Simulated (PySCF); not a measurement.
# C3H3NO (isoxazole) at 3 levels

Aim: a comparison of 3 runs (MP2/x2c-SVPall, MP2/x2c-TZVPall, MP2/x2c-TZVPPall) of C3H3NO (isoxazole). Input form: a Python script.

Program for the calculation: PySCF 2.14.0.

### Step 1. The system as given

C3H3NO: 8 atoms, total charge 0, spin state singlet. SMILES: `c1cnoc1`. The shape is that of a GFN2-xTB optimisation.

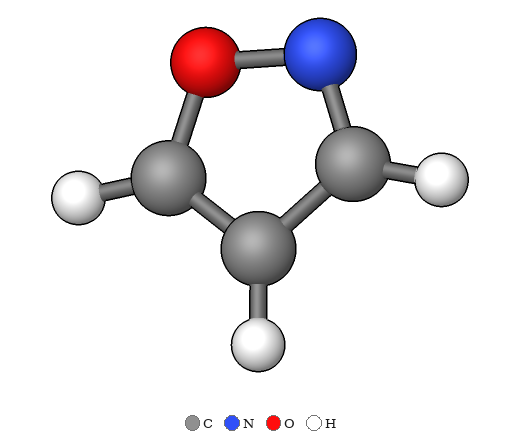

The structure, seen from a chosen angle (carbon grey, nitrogen blue, oxygen red, hydrogen white).

### Step 2. The energy at MP2/x2c-SVPall (sfX2C) (run 1)

input.py

```python
# isoxazole
from pyscf import gto, scf, mp

system = gto.M(
    atom='''
C     -0.840134     0.610741     1.040861
C      1.763285     0.010677     1.078807
N      2.459252    -0.998834    -1.055960
O      0.396162    -1.103335    -2.550072
C     -1.576901    -0.145849    -1.308144
H     -1.951860     1.451725     2.502564
H      3.105179     0.284196     2.568667
H     -3.354963    -0.109321    -2.276723
''',
    spin=0,
    unit='bohr',
    basis='x2c-svpall',
    max_memory=1860,
    verbose=3,
)

mf = scf.RHF(system)
mf = mf.sfx2c1e()
mf.conv_tol = 1e-10
mf.kernel()
if not mf.converged:
    mf = mf.newton().run(mf.mo_coeff, mf.mo_occ)

pt = mp.MP2(mf, frozen=5).run()
e_final = pt.e_tot
print('E(%s) = %.9f' % ('MP2', e_final))
```

The run is started by

```
OMP_NUM_THREADS=1 python input.py
```

What it wrote:

```text
converged SCF energy = -244.519677057365
E(RMP2) = -245.255918522895  E_corr = -0.736241465530446
E(SCS-RMP2) = -245.23274927411  E_corr = -0.713072216744684
E(MP2) = -245.255918523
```

Run time: 1.7 s. Hardware: 1 thread of Arm Neoverse V2, shared host; peak memory 0.2 GiB.

### Step 3. The energy at MP2/x2c-TZVPall (sfX2C) (run 2)

input.py

```python
from pyscf import gto, scf, mp

system = gto.Mole()
system.atom = '''
C     -0.840134     0.610741     1.040861
C      1.763285     0.010677     1.078807
N      2.459252    -0.998834    -1.055960
O      0.396162    -1.103335    -2.550072
C     -1.576901    -0.145849    -1.308144
H     -1.951860     1.451725     2.502564
H      3.105179     0.284196     2.568667
H     -3.354963    -0.109321    -2.276723
'''
system.unit = 'bohr'
system.verbose = 3
system.basis = 'x2c-tzvpall'
system.spin = 0
system.max_memory = 1860
system.build()

hf = scf.RHF(system)
hf = hf.x2c()
hf.conv_tol = 1e-10
hf.kernel()
if not hf.converged:
    hf = hf.newton().run(hf.mo_coeff, hf.mo_occ)

pt = mp.MP2(hf, frozen=5).run()
energy = pt.e_tot
print('E = %.10f Eh' % energy)
```

The run is started by

```
OMP_NUM_THREADS=1 python input.py
```

What it wrote:

```text
converged SCF energy = -244.80799120254
E(RMP2) = -245.705033996303  E_corr = -0.89704279376306
E(SCS-RMP2) = -245.681756858947  E_corr = -0.873765656406829
E = -245.7050339963 Eh
```

Wall time 16 s (1 thread of Arm Neoverse V2, shared host); peak memory 1.2 GiB.

### Step 4. A single-point energy at MP2/x2c-TZVPPall (sfX2C) (run 3)

input.xyz

```xyz
8
C3H3NO
C     -0.444580     0.323190     0.550800
C      0.933090     0.005650     0.570880
N      1.301380    -0.528560    -0.558790
O      0.209640    -0.583860    -1.349440
C     -0.834460    -0.077180    -0.692240
H     -1.032880     0.768220     1.324300
H      1.643190     0.150390     1.359280
H     -1.775370    -0.057850    -1.204790
```

calc.py

```python
from pyscf import gto, mp

system = gto.M(
    atom='input.xyz',
    verbose=3,
    max_memory=1860,
    basis='x2c-tzvppall',
    charge=0,
)

mf = system.RHF()
mf = mf.x2c()
mf.conv_tol = 1e-10
mf.kernel()
if not mf.converged:
    mf = mf.newton().run(mf.mo_coeff, mf.mo_occ)

pt = mp.MP2(mf, frozen=5).run()
e_final = pt.e_tot
print(f'total energy: {e_final:.8f} hartree')
```

The run is started by

```
OMP_NUM_THREADS=1 python calc.py
```

What it wrote:

```text
converged SCF energy = -244.80916412937
E(RMP2) = -245.714219398499  E_corr = -0.905055269129119
E(SCS-RMP2) = -245.691972955236  E_corr = -0.88280882586545
total energy: -245.71421940 hartree
```

Wall time 48 s (1 thread of Arm Neoverse V2, shared host); peak memory 2.7 GiB.

### Step 5. The series

```
run                     level  energy (Eh)  dipole moment (D) of the reference  HOMO energy (eV)  LUMO energy (eV)  wall time
  1    MP2/x2c-SVPall (sfX2C)  -245.255919                                3.32            -10.18              3.54      1.7 s
  2   MP2/x2c-TZVPall (sfX2C)  -245.705034                                3.22            -10.08              3.28       16 s
  3  MP2/x2c-TZVPPall (sfX2C)  -245.714219                                3.21            -10.08              3.27       48 s
```

### Step 6. Outcome

| quantity | value |
| --- | --- |
| run 3: total energy | -245.71422 Eh |
| run 3: dipole moment (Hartree–Fock density) | 3.21 D |
| run 3: HOMO energy (Hartree–Fock orbitals) | -10.08 eV |
| run 3: LUMO energy (Hartree–Fock orbitals) | 3.27 eV |
| run 3: HOMO–LUMO gap (Hartree–Fock orbitals) | 13.35 eV |
| run 3: correlation energy (5 core orbitals frozen) | -905.1 mEh |

**Reading.** Over the runs the total energy spans 12.471 eV. All runs together took 65 s, the longest 48 s.
